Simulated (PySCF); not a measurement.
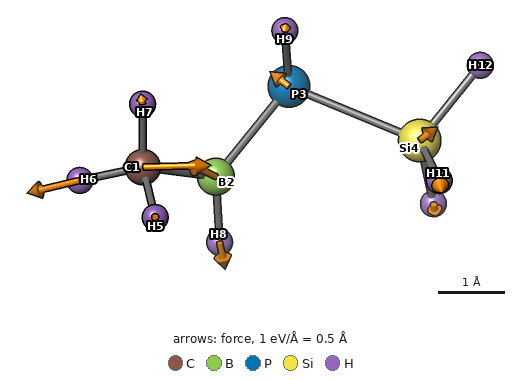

Starting geometry of CH8BPSi with the computed forces as orange arrows. Style: ball-and-stick. Shown at a tilt.

The start comes from GFN2-xTB. Its atoms were then displaced at random by about 0.01 Å.

These are results of PBE0-D3(BJ)/def2-SVP geometry optimisation, gas phase (PySCF 2.14.0, density-fitted response routines), not measurements. 

What follows when this structure is relaxed?

Answer. It isn't relaxed: the largest force vector, on the C atom, is 2.16 eV/Å. The final displacements have little in common with the starting forces (cosine between the two patterns 0.17). The largest move after the best rigid fit is that of an H atom, 0.21 Å. Largest moves by element: H 0.21 Å, P 0.13 Å, B 0.11 Å, Si 0.07 Å, C 0.05 Å. Some distances before and after: P–Si 2.182 → 2.245 Å, C–H 1.055 → 1.104 Å, H–Si 1.454 → 1.495 Å, B–H 1.173 → 1.213 Å. Bond angles that change, for instance: P–Si–H 105.3° → 108.7°, P–Si–H 116.8° → 114.3°, B–P–H 101.5° → 104.0°. Over 5 geometry steps the energy falls by 0.167 eV.

Time and hardware: the PBE0-D3(BJ)/def2-SVP geometry optimisation behind this (12 atoms in its input) took 21 s of wall time on one thread of Arm Neoverse V1, with a peak memory of 0.42 GiB. The host was shared, so the time is rough.
